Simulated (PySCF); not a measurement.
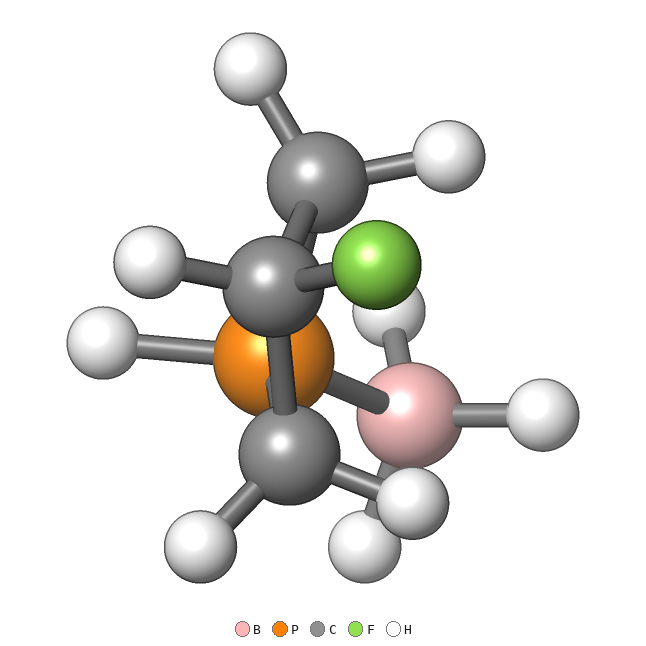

Computed geometry: GFN2-xTB optimisation. No frequency run is at hand to confirm it as a minimum. Method: B3LYP/pcJ-1, gas phase (PySCF 2.14.0).

Estimate the dipole moment.

Answer. 4.03 D.

The geometry is semi-empirical. Around B, P such bond lengths and angles can be off by a tenth of an ångström or more and by several degrees, and values that hang on the shape move with them.

Cost: the B3LYP/pcJ-1 indirect spin-spin coupling run behind this (15 atoms in its input) needed 2.2 min (wall time) on one thread (processor not recorded).
